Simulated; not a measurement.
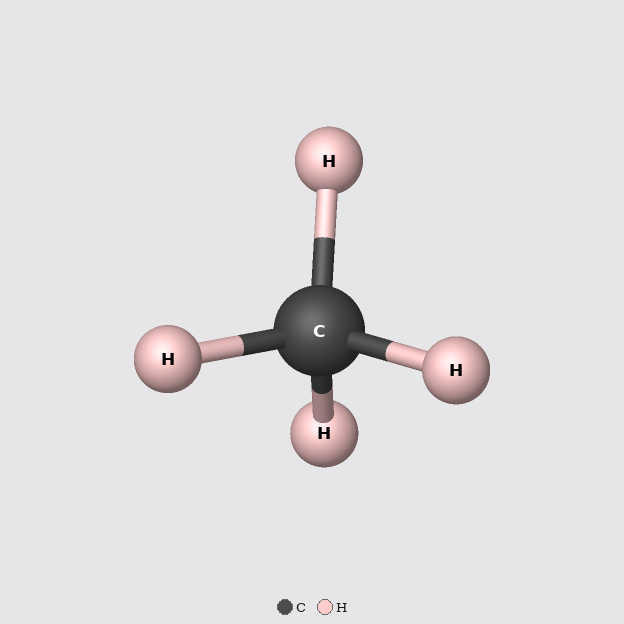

Harmonic vibrations computed with RKS PBE0-D4/def2-TZVP at a stationary point of the same level.

Q: Is this a minimum or a saddle point?

A: A minimum: no imaginary frequency, and the lowest mode lies at 1326 cm⁻¹.

Q: List the wavenumbers.

A: 9 modes: 1326, 1326, 1326, 1551, 1551, 3047, 3168, 3168, 3168 cm⁻¹.

The PBE0-D4/def2-TZVP vibrational analysis behind this (5 atoms in its input) needed 11 s of wall time on 4 threads of AMD EPYC. The host was shared, and the program was a development build.
